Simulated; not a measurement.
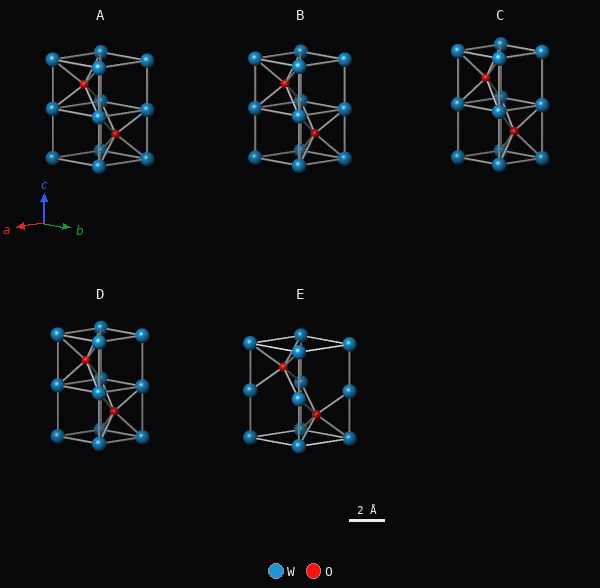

5 geometries from one relaxation of crystalline WO (built on the nickel arsenide type), in shuffled order. The picture is a ball-and-stick view of the cell of the calculation, seen from a free direction.

Case: no spin polarisation.

These are results of DFT r2SCAN+U, scalar-relativistic, plane waves, PAW, not measurements. (plane-wave cutoff 500 eV; k-point mesh 12 × 12 × 8; occupations gaussian; smearing width 0.1 eV; U W 6.2 eV; no spin polarisation; cell and atoms relaxed; force threshold 0.01 eV/Å; at most 60 steps)

> Put them in the order of the run, from the start to the converged end.

E, A, B, D, C. They are steps 0, 1, 2, 3, 9, at +598 meV per atom, +384 meV per atom, +185 meV per atom, +34.6 meV per atom relative to the last. No atom moves by more than 0.005 Å relative to the cell. The drawn cell changes as follows: a = b 3.295 → 2.790 Å (−15.3 %), c 5.660 → 6.385 Å (+12.8 %); the volume changes by −19.1 %. Near-neighbour distances that change, for instance: W–W 3.295 → 2.790 Å, W–W 2.830 → 3.192 Å, O–W 2.371 → 2.268 Å. Bond angles that change, for instance: W–O–W 73.3° → 89.5°, W–O–W 88.0° → 75.9°, W–O–W 132.7° → 138.4°. The space group stays P6_3/mmc (No. 194). The energy falls by 598 meV per atom in 7 accepted moves (9 points after the start). All forces vanish by symmetry, so only the cell relaxes. Pressure: −8.86 GPa at the start and −0.01 GPa at the end. At 2 points the geometry stayed and the basis and grid were re-selected for the new cell (energy shift of 0.9 meV per atom at most each time).

Timing: the r2SCAN+U cell relaxation behind this (4 atoms in its input) took 1.9 min on one thread of Intel Xeon 6975P-C (Granite Rapids), with a peak memory of 0.7 GiB. The command was `dft run input.yaml --threads 1 --pin off --max-ram 2560MiB --backend cpu --events-out ev --progress --plain --runs-dir out`. The host was shared, and the program was a development build.
